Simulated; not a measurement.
# MoS2/WS2: short-period superlattices, part 4 of 5

How do the layer thicknesses change the gap of MoS2/WS2? The crystals are MoS2 2H layers and WS2 2H layers, on a common net of side 3.17 Å (+0.0 % and +0.0 % against typed lattice constants near PBE's). Layer spacings come from each crystal relaxed along the normal on that net, and the joins take the mean spacing. The stacks are then relaxed. The first steps treat the bulk crystals alone.

PBE+D3(BJ) DFT, plane waves, PAW files (the session's first sound run).

So far, gap on path (eV): step 3 (the bulk crystal and its band edges, crystal MoS2 2H layers) 0.757; step 5 (the bulk crystal and its band edges, crystal WS2 2H layers) 0.878; step 7 (band edges of the superlattice, atomic layers of each crystal 6×6) 0.767.

### 10. Band edges of the superlattice, atomic layers of each crystal 12×12

This step: PBE DFT, plane waves, PAW files.

Another period, with its own band edges.

input.yaml reads:

```yaml
crystal:
  lattice:
    - [3.17, 0.0, 0.0]
    - [-1.585, 2.74530053, 0.0]
    - [0.0, 0.0, 48.3792380126]
  atoms:
    - { symbol: S, position: [0.3333333333, 0.6666666667, 0.0] }
    - { symbol: Mo, position: [0.0, 0.0, 0.0322215621] }
    - { symbol: S, position: [0.3333333333, 0.6666666667, 0.0644431242] }
    - { symbol: S, position: [0.0, 0.0, 0.1246943595] }
    - { symbol: Mo, position: [0.3333333333, 0.6666666667, 0.1569159216] }
    - { symbol: S, position: [0.0, 0.0, 0.1891374837] }
    - { symbol: S, position: [0.3333333333, 0.6666666667, 0.249388719] }
    - { symbol: Mo, position: [0.0, 0.0, 0.2816102811] }
    - { symbol: S, position: [0.3333333333, 0.6666666667, 0.3138318432] }
    - { symbol: S, position: [0.0, 0.0, 0.3740830785] }
    - { symbol: Mo, position: [0.3333333333, 0.6666666667, 0.4063046406] }
    - { symbol: S, position: [0.0, 0.0, 0.4385262027] }
    - { symbol: S, position: [0.3333333333, 0.6666666667, 0.4988731661] }
    - { symbol: W, position: [0.0, 0.0, 0.5313046406] }
    - { symbol: S, position: [0.3333333333, 0.6666666667, 0.5637361151] }
    - { symbol: S, position: [0.0, 0.0, 0.6241788066] }
    - { symbol: W, position: [0.3333333333, 0.6666666667, 0.6566102811] }
    - { symbol: S, position: [0.0, 0.0, 0.6890417556] }
    - { symbol: S, position: [0.3333333333, 0.6666666667, 0.7494844471] }
    - { symbol: W, position: [0.0, 0.0, 0.7819159216] }
    - { symbol: S, position: [0.3333333333, 0.6666666667, 0.8143473962] }
    - { symbol: S, position: [0.0, 0.0, 0.8747900876] }
    - { symbol: W, position: [0.3333333333, 0.6666666667, 0.9072215621] }
    - { symbol: S, position: [0.0, 0.0, 0.9396530367] }
kpoints:
  mp_grid: { grid: [12, 12, 2] }
  band_path: { path: [VBM, CBM], npoints: 24 }
scf:
  occupations: { method: fixed }
  max_iter: 120
hamiltonian:
  xc: pbe
output:
  eigenvalues: true
  write_potential: true
  write_density: true
  volumetric_format: npy
```

On the command line:

```bash
dft run input.yaml --threads 8 --pin off --max-ram 20480MiB --backend cpu --events-out ev --progress --plain --runs-dir out
```

Numbers of over 12 decimals in the logs are rounded to 6 here.

Output:

```text
[...]
Crystal: 24 atoms, lattice volume = 421.025 Å³
Basis set: ecut = 420 eV, 8189 PW (Γ)
Bands: 128, of which v1, the nominal top of the filled ones, is band 104 counted from 1 (103 counted from 0)
Symmetry: 12 space group operations
[...]
k-points: 38 of 288
[...]
SCF iter   1: F=—  HF=-75816.404541 eV  |F-HF|=—  |Δ(HF+E_count)|=         —  Δρ=5.35e-3  dr2=7.07e-2  ethr=1.77e-3  ⟨swp⟩=5.0  Hψ=17413  notcnv=0  defer=646
[...]
SCF iter  10: F=-75816.442962 eV  HF=-75816.442962 eV  |F-HF|=3.49e-9  |Δ(HF+E_count)|=  8.29e-10  Δρ=1.22e-6  dr2=1.24e-8  ethr=4.81e-11  ⟨swp⟩=9.2  Hψ=17695  notcnv=0
SCF 1 converged in 10 iterations: F = -75816.442962 eV  dr2 = 1.24e-8
[...]
SCF converged after 10 iterations
Free energy (F): -75816.442962 eV
[...]
Internal energy: -75816.442962 eV  (E = F + TS)
E sigma→0 (E₀):  -75816.442962 eV
Fermi energy:    11.689435 eV
[...]
--- Band table (eV; the first three rows and the last of 38) ---
  k-point 0: bands = [... 100 lower, 11.3800, 11.5541, 11.6019, 11.6894, 13.5718, 13.5718, 13.5747, 13.5747, ... 20 higher]
  k-point 1: bands = [... 100 lower, 11.4804, 11.5056, 11.6143, 11.6884, 13.5718, 13.5718, 13.5747, 13.5747, ... 20 higher]
  k-point 2: bands = [... 100 lower, 11.2237, 11.3320, 11.3800, 11.4421, 13.4670, 13.4756, 13.4885, 13.5020, ... 20 higher]
  k-point 37: bands = [... 100 lower, 10.8924, 10.9481, 11.0188, 11.0771, 12.5114, 12.5114, 12.5121, 12.5121, ... 20 higher]
```

Wall time 86 s (8 threads of Arm Neoverse V1, shared host); peak memory 3.2 GiB; 11 min of CPU time.

This step gave:

```
free energy       : -75816.4430 eV
gap on the k-mesh : 0.7193 eV
gap on path       : 0.7068 eV, by band count; negative where bands overlap
```

The electronic bands at the labelled points (eV, zero at the Fermi level (highest filled level under fixed occupations); v1 is the highest filled band, c1 the lowest empty one):

```tsv
point	v4	v3	v2	v1	c1	c2	c3	c4
VBM	-0.31	-0.14	-0.09	0.00	1.88	1.88	1.89	1.89
CBM	-1.60	-1.59	-1.57	-1.56	0.71	0.85	0.95	1.14
```

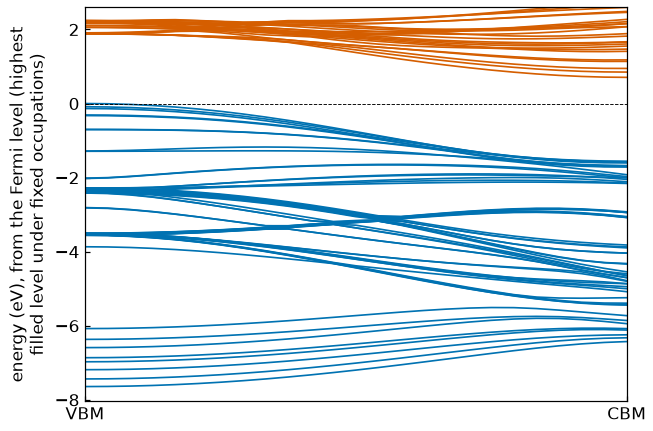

Electronic bands along the path; lines of filled and empty bands in two colours.

The searched edges give 0.707 eV, against 0.719 eV on the mesh.

### 11. Minibands and complex bands along the stacking, atomic layers of each crystal 12×12

This step: PBE DFT, plane waves, PAW files; complex bands by layer matching along the plane's normal.

The whole cell is now the period, so open channels are minibands and Im kz is the decay through the stack.

Changes to input.yaml since step 10:

```diff
@@ -32,3 +32,2 @@
   mp_grid: { grid: [12, 12, 2] }
-  band_path: { path: [VBM, CBM], npoints: 24 }
 scf:
@@ -40,4 +39,6 @@
   eigenvalues: true
-  write_potential: true
-  write_density: true
-  volumetric_format: npy
+  transmission:
+    leads: [[0, 0]]
+    kpoints: [[0.0, 0.0], [-0.3542, 0.1771]]
+    e_range: [-1.5, 2.21]
+    de: 0.05
```

Output:

```text
[...]
Crystal: 24 atoms, lattice volume = 421.025 Å³
Basis set: ecut = 420 eV, 8189 PW (Γ)
Bands: 128, of which v1, the nominal top of the filled ones, is band 104 counted from 1 (103 counted from 0)
Symmetry: 12 space group operations
[...]
k-points: 38 of 288
[...]
SCF iter   1: F=—  HF=-75816.404541 eV  |F-HF|=—  |Δ(HF+E_count)|=         —  Δρ=5.35e-3  dr2=7.07e-2  ethr=1.77e-3  ⟨swp⟩=5.0  Hψ=17413  notcnv=0  defer=646
[...]
SCF iter  10: F=-75816.442962 eV  HF=-75816.442962 eV  |F-HF|=3.49e-9  |Δ(HF+E_count)|=  8.29e-10  Δρ=1.22e-6  dr2=1.24e-8  ethr=4.81e-11  ⟨swp⟩=9.2  Hψ=17695  notcnv=0
SCF 1 converged in 10 iterations: F = -75816.442962 eV  dr2 = 1.24e-8
[...]
transmission: 68 of 136 steps passed
transmission: 136 of 136 steps passed
SCF converged after 10 iterations
Free energy (F): -75816.442962 eV
[...]
Internal energy: -75816.442962 eV  (E = F + TS)
E sigma→0 (E₀):  -75816.442962 eV
Fermi energy:    11.689435 eV
[...]
--- Band table (eV; the first three rows and the last of 38) ---
  k-point 0: bands = [... 100 lower, 11.3800, 11.5541, 11.6019, 11.6894, 13.5718, 13.5718, 13.5747, 13.5747, ... 20 higher]
  k-point 1: bands = [... 100 lower, 11.4804, 11.5056, 11.6143, 11.6884, 13.5718, 13.5718, 13.5747, 13.5747, ... 20 higher]
  k-point 2: bands = [... 100 lower, 11.2237, 11.3320, 11.3800, 11.4421, 13.4670, 13.4756, 13.4885, 13.5020, ... 20 higher]
  k-point 37: bands = [... 100 lower, 10.8924, 10.9481, 11.0188, 11.0771, 12.5114, 12.5114, 12.5121, 12.5121, ... 20 higher]
--- Transmission ---
  basis      : 85 plane waves across, 68 finite elements along
  points     : 2, as listed
[...]
crystal 0  : S16W4Mo4, at the sites [0, 0], period 48.3792 Å: whole cells are its period
[...]
channels       : 0.000000e0 a spin
[...]
slowest decay  : 0.2072 /Å at (-0.3542, 0.1771)
```

It took 30 s on 8 threads; peak memory 3.2 GiB.

Numbers from this step:

```yaml
decay_constant_at_the_filling_level_zone_centre: 0.3635 Å⁻¹
decay_constant_at_the_filling_level_slowest_listed_point: 0.2072 Å⁻¹
```

Lower lead, k parallel (0, 0); values up to 0.3725 1/Å, a degenerate pair printed once or twice; energies at which all values exceed this have no row. The Im kz of the slowest decaying states by energy, zero at the highest filled level on the SCF mesh:

```tsv
energy (eV)	decay 1 (Å⁻¹)	decay 2 (Å⁻¹)
-1.2500	-	-
-1.0000	0.00939	-
-0.7500	-	-
-0.5000	0.00488	-
-0.2500	-	-
0.0000	0.00934	-
0.2500	0.298	-
0.3500	0.363	-
1.9000	0.193	-
2.0000	0.269	-
```

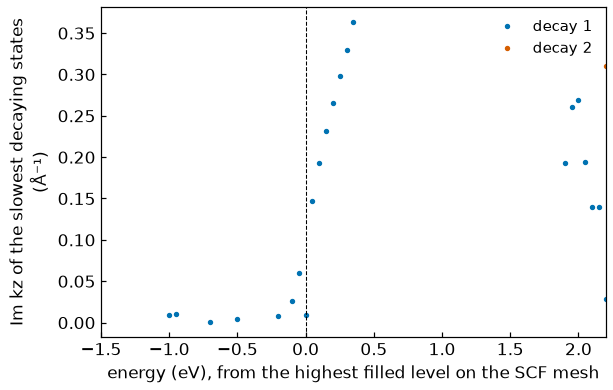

Im kz of the slowest decaying states against energy.

Lower lead, k parallel (0, 0). Re kz of states that move upwards, channel 1 against energy, zero at the highest filled level on the SCF mesh:

```tsv
energy (eV)	Re kz of states that move upwards, channel 1 (Å⁻¹)
-1.5000	-0.0417
-1.2500	0.00706
-1.0000	-
-0.7500	-0.0132
-0.5000	-
-0.2500	0.0337
0.0000	-
```

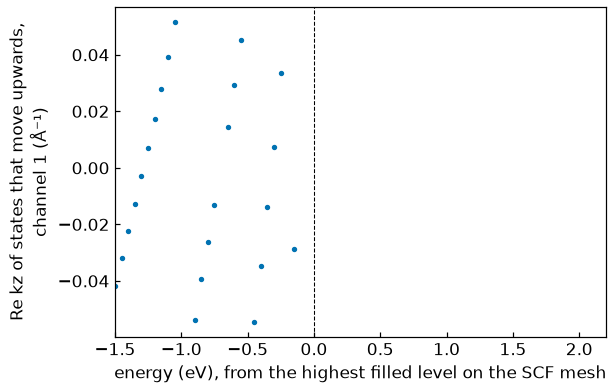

Re kz of states that move upwards, channel 1 against energy.

Lower lead, k parallel (-0.3542, 0.1771); values up to 0.3725 1/Å, a degenerate pair printed once or twice; energies at which all values exceed this have no row. Im kz of the slowest decaying states against energy, zero at the highest filled level on the SCF mesh:

```tsv
energy (eV)	decay 1 (Å⁻¹)	decay 2 (Å⁻¹)
-1.400	0.248	-
-1.200	0.265	-
-1.000	0.276	-
-0.800	0.281	-
-0.600	0.282	-
-0.400	0.278	-
-0.200	0.269	-
0.000	0.254	-
0.200	0.232	-
0.400	0.197	-
0.600	0.137	-
0.800	0.0505	-
1.000	-	-
1.200	-	-
1.400	0.365	-
1.600	0.0376	0.169
1.800	0.0425	0.203
2.000	0.0742	0.163
2.200	0.136	-
```

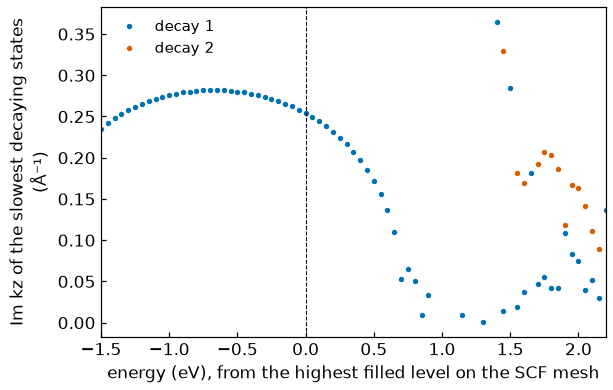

Im kz of the slowest decaying states, plotted against energy.

At the listed wavevectors the last open channel is at -0.15 eV and the next at +0.95 eV on the grid, wider than the gap, since narrow bands can fall between grid energies. At +0.35 eV, the grid energy nearest the filling level (the middle of the gap on the SCF mesh), the slowest state at the listed wavevectors decays with κ = 0.207 Å⁻¹, its amplitude falling by e over 4.8 Å.

### 12. Relaxing the interfaces, stack MoS2 18 / WS2 18, atomic layers of each crystal 18×18

This step: PBE+D3(BJ) DFT, plane waves, PAW files.

System of this step: MoS2 (18) / WS2 (18). The cell holds 36 atoms: 24 S, 6 Mo and 6 W. Its edges and angles: a = 3.170 Å, b = 3.170 Å, c = 72.569 Å, α = 90.0°, β = 90.0°, γ = 120.0°. Regions: 0: MoS2, 18 atoms (12 S and 6 Mo); 1: WS2, 18 atoms (12 S and 6 W). The structure's axis is c.

The stack is relaxed at a fixed cell, since the spacings at the joins were only estimated. The total length stays as laid.

input.yaml reads:

```yaml
crystal:
  lattice:
    - [3.17, 0.0, 0.0]
    - [-1.585, 2.74530053, 0.0]
    - [0.0, 0.0, 72.5688570189]
  atoms:
    - { symbol: S, position: [0.3333333333, 0.6666666667, 0.0] }
    - { symbol: Mo, position: [0.0, 0.0, 0.0214810414] }
    - { symbol: S, position: [0.3333333333, 0.6666666667, 0.0429620828] }
    - { symbol: S, position: [0.0, 0.0, 0.083129573] }
    - { symbol: Mo, position: [0.3333333333, 0.6666666667, 0.1046106144] }
    - { symbol: S, position: [0.0, 0.0, 0.1260916558] }
    - { symbol: S, position: [0.3333333333, 0.6666666667, 0.166259146] }
    - { symbol: Mo, position: [0.0, 0.0, 0.1877401874] }
    - { symbol: S, position: [0.3333333333, 0.6666666667, 0.2092212288] }
    - { symbol: S, position: [0.0, 0.0, 0.249388719] }
    - { symbol: Mo, position: [0.3333333333, 0.6666666667, 0.2708697604] }
    - { symbol: S, position: [0.0, 0.0, 0.2923508018] }
    - { symbol: S, position: [0.3333333333, 0.6666666667, 0.332518292] }
    - { symbol: Mo, position: [0.0, 0.0, 0.3539993334] }
    - { symbol: S, position: [0.3333333333, 0.6666666667, 0.3754803748] }
    - { symbol: S, position: [0.0, 0.0, 0.415647865] }
    - { symbol: Mo, position: [0.3333333333, 0.6666666667, 0.4371289064] }
    - { symbol: S, position: [0.0, 0.0, 0.4586099478] }
    - { symbol: S, position: [0.3333333333, 0.6666666667, 0.4988412567] }
    - { symbol: W, position: [0.0, 0.0, 0.5204622397] }
    - { symbol: S, position: [0.3333333333, 0.6666666667, 0.5420832228] }
    - { symbol: S, position: [0.0, 0.0, 0.5823783504] }
    - { symbol: W, position: [0.3333333333, 0.6666666667, 0.6039993334] }
    - { symbol: S, position: [0.0, 0.0, 0.6256203164] }
    - { symbol: S, position: [0.3333333333, 0.6666666667, 0.665915444] }
    - { symbol: W, position: [0.0, 0.0, 0.6875364271] }
    - { symbol: S, position: [0.3333333333, 0.6666666667, 0.7091574101] }
    - { symbol: S, position: [0.0, 0.0, 0.7494525377] }
    - { symbol: W, position: [0.3333333333, 0.6666666667, 0.7710735207] }
    - { symbol: S, position: [0.0, 0.0, 0.7926945038] }
    - { symbol: S, position: [0.3333333333, 0.6666666667, 0.8329896314] }
    - { symbol: W, position: [0.0, 0.0, 0.8546106144] }
    - { symbol: S, position: [0.3333333333, 0.6666666667, 0.8762315974] }
    - { symbol: S, position: [0.0, 0.0, 0.9165267251] }
    - { symbol: W, position: [0.3333333333, 0.6666666667, 0.9381477081] }
    - { symbol: S, position: [0.0, 0.0, 0.9597686911] }
kpoints:
  mp_grid: { grid: [12, 12, 2] }
scf:
  occupations: { method: fixed }
  max_iter: 120
hamiltonian:
  xc: pbe
  dispersion: d3bj
output:
  eigenvalues: false
  forces: true
relax:
  f_tol: 0.02
  max_steps: 40
```

Output:

```text
[...]
Crystal: 36 atoms, lattice volume = 631.538 Å³
Basis set: ecut = 420 eV, 12303 PW (Γ), exchange–correlation on 48×48×972 points (8 copies of the dense FFT grid, shifted against one another)
Bands: 192, of which v1, the nominal top of the filled ones, is band 156 counted from 1 (155 counted from 0)
Symmetry: 12 space group operations
[...]
k-points: 38 of 288
[...]
- { symbol: S, position: [0.333333, 0.666667, 0.832990] }
    - { symbol: W, position: [9.251858539620032e-18, -5.0885221963063393e-17, 0.854611] }
    - { symbol: S, position: [0.333333, 0.666667, 0.876232] }
    - { symbol: S, position: [9.251858539620032e-18, -5.0885221963063393e-17, 0.916527] }
    - { symbol: W, position: [0.333333, 0.666667, 0.938148] }
    - { symbol: S, position: [9.251858539620032e-18, -5.0885221963063393e-17, 0.959769] }
[...]
[key lines of the parts left out:]
SCF converged after 5 iterations
Free energy (F): -113740.215769 eV
Fermi energy:    11.701367 eV
```

Wall time 71 s (8 threads); peak memory 6.5 GiB; 9.4 min of CPU time.

No atom moved by 0.005 Å in the relaxation.

The largest force component on a free atom ends at 0.0043 eV/Å.

### 13. Band edges of the superlattice, atomic layers of each crystal 18×18

This step: PBE DFT, plane waves, PAW files.

Another period, with its own band edges.

Changes to input.yaml since step 12:

```diff
@@ -44,2 +44,3 @@
   mp_grid: { grid: [12, 12, 2] }
+  band_path: { path: [VBM, CBM], npoints: 24 }
 scf:
@@ -49,8 +50,6 @@
   xc: pbe
-  dispersion: d3bj
 output:
-  eigenvalues: false
-  forces: true
-relax:
-  f_tol: 0.02
-  max_steps: 40
+  eigenvalues: true
+  write_potential: true
+  write_density: true
+  volumetric_format: npy
```

Output:

```text
[...]
Crystal: 36 atoms, lattice volume = 631.538 Å³
Basis set: ecut = 420 eV, 12303 PW (Γ)
Bands: 192, of which v1, the nominal top of the filled ones, is band 156 counted from 1 (155 counted from 0)
Symmetry: 12 space group operations
[...]
k-points: 38 of 288
[...]
--- Band table (eV; the first three rows and the last of 38) ---
  k-point 0: bands = [... 152 lower, 11.5369, 11.5892, 11.6520, 11.7015, 13.5715, 13.5715, 13.5721, 13.5721, ... 32 higher]
  k-point 1: bands = [... 152 lower, 11.5651, 11.5778, 11.6526, 11.7015, 13.5715, 13.5715, 13.5721, 13.5721, ... 32 higher]
  k-point 2: bands = [... 152 lower, 11.3261, 11.3635, 11.4166, 11.4511, 13.4655, 13.4701, 13.4772, 13.4864, ... 32 higher]
  k-point 37: bands = [... 152 lower, 10.9543, 11.0048, 11.0528, 11.0877, 12.5112, 12.5112, 12.5117, 12.5117, ... 32 higher]
[key lines of the parts left out:]
SCF converged after 10 iterations
Free energy (F): -113724.664497 eV
Fermi energy:    11.701537 eV
```

Elapsed: 4.5 min, on 8 threads; peak memory 6.4 GiB; 35 min of CPU time.

The searched edges give 0.673 eV, against 0.686 eV on the mesh.

### 14. Minibands and complex bands along the stacking, atomic layers of each crystal 18×18

This step: PBE DFT, plane waves, PAW files; complex bands by layer matching along the plane's normal.

The whole cell is now the period, so open channels are minibands and Im kz is the decay through the stack.

Changes to input.yaml since step 13:

```diff
@@ -44,3 +44,2 @@
   mp_grid: { grid: [12, 12, 2] }
-  band_path: { path: [VBM, CBM], npoints: 24 }
 scf:
@@ -52,4 +51,6 @@
   eigenvalues: true
-  write_potential: true
-  write_density: true
-  volumetric_format: npy
+  transmission:
+    leads: [[0, 0]]
+    kpoints: [[0.0, 0.0], [-0.3542, 0.1771]]
+    e_range: [-1.5, 2.17]
+    de: 0.05
```

Output:

```text
[...]
Crystal: 36 atoms, lattice volume = 631.538 Å³
Basis set: ecut = 420 eV, 12303 PW (Γ)
Bands: 192, of which v1, the nominal top of the filled ones, is band 156 counted from 1 (155 counted from 0)
Symmetry: 12 space group operations
[...]
k-points: 38 of 288
[...]
k-point 37: bands = [... 152 lower, 10.9543, 11.0048, 11.0528, 11.0877, 12.5112, 12.5112, 12.5117, 12.5117, ... 32 higher]
--- Transmission ---
  basis      : 85 plane waves across, 104 finite elements along
  points     : 2, as listed
[...]
crystal 0  : S24W6Mo6, at the sites [0, 0], period 72.5689 Å: whole cells are its period
[...]
channels       : 0.000000e0 a spin
[...]
slowest decay  : 0.2047 /Å at (-0.3542, 0.1771)
[key lines of the parts left out:]
SCF converged after 10 iterations
Free energy (F): -113724.664497 eV
Fermi energy:    11.701537 eV
```

Wall time 75 s (8 threads); peak memory 6.4 GiB; 9.7 min of CPU time.

At the listed wavevectors the last open channel is at -0.15 eV and the next at +0.95 eV on the grid, wider than the gap, since narrow bands can fall between grid energies. At +0.35 eV, the grid energy nearest the filling level (the middle of the gap on the SCF mesh), the slowest state at the listed wavevectors decays with κ = 0.205 Å⁻¹, its amplitude falling by e over 4.9 Å.

(Continued in part 5 of 5.)

[Logs are printed without paths, hosts, clocks, repeated set-up lines and the standing remarks that a program may print on its own settings, such as how far it seeks lower states.]

[Hosts, paths, dates, database ids (printed as entryN), source tags and the programs' standing remarks are cut or masked in the printed files.]
